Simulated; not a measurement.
## C6H12O3 (SMILES COCC(C)OC(C)=O): methods side by side

C6H12O3 has 21 atoms, charge 0, and is taken as a singlet. As SMILES, `COCC(C)OC(C)=O`. The shape was relaxed beforehand at r2SCAN/def2-SVP. This is one conformer, not always the lowest.

Each level gives the adiabatic electron affinity (to the doublet anion, shapes relaxed at r2SCAN/def2-SVP, no zero-point term) (eV). The values are calculated.

The electron affinity is E(neutral) − E(anion): positive where the electron is bound.

```csv
level,kind,program,value (eV),CPU time (all runs)
HF/def2-SVP,Hartree–Fock,unnamed code,-2.41,19 s
SVWN5/def2-SVP,LDA,unnamed code,-1.61,20 s
BLYP/def2-SVP,GGA,unnamed code,-1.66,33 s
PBE/def2-SVP,GGA,unnamed code,-1.59,28 s
r2SCAN/def2-SVP,meta-GGA,unnamed code,-1.57,42 s
PBE0-D4/def2-SVP,global hybrid,unnamed code,-1.64,35 s
wB97M-V/def2-SVP,range-separated hybrid,unnamed code,-1.84,1.7 min
RPA@PBE/def2-SVP,RPA,unnamed code,-1.88,71 s
MP2/def2-SVP,perturbation theory,unnamed code,-2.18,32 s
```

The values span -2.41 to -1.57 eV. Negative values mean that the anion is unbound at that level; they are set by how diffuse the basis is and aren't properties of the molecule. Times are those of the runs behind each value, whatever else they computed, on shared processors: orders of magnitude only.

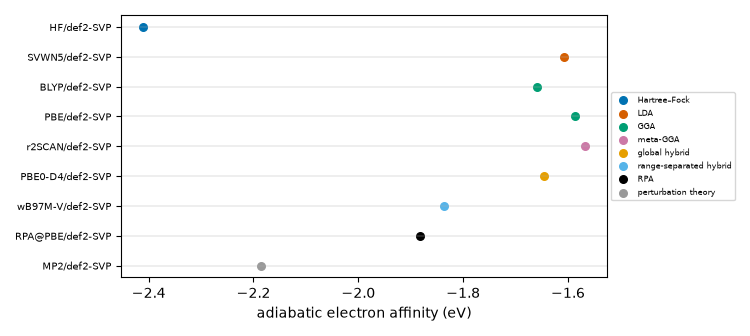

The values of the table, level by level.

Hardware used for the timed runs behind this: 8 threads of Intel Xeon Platinum 8259CL (Skylake/Cascade Lake). The hosts were shared with other jobs. The program was a development build.
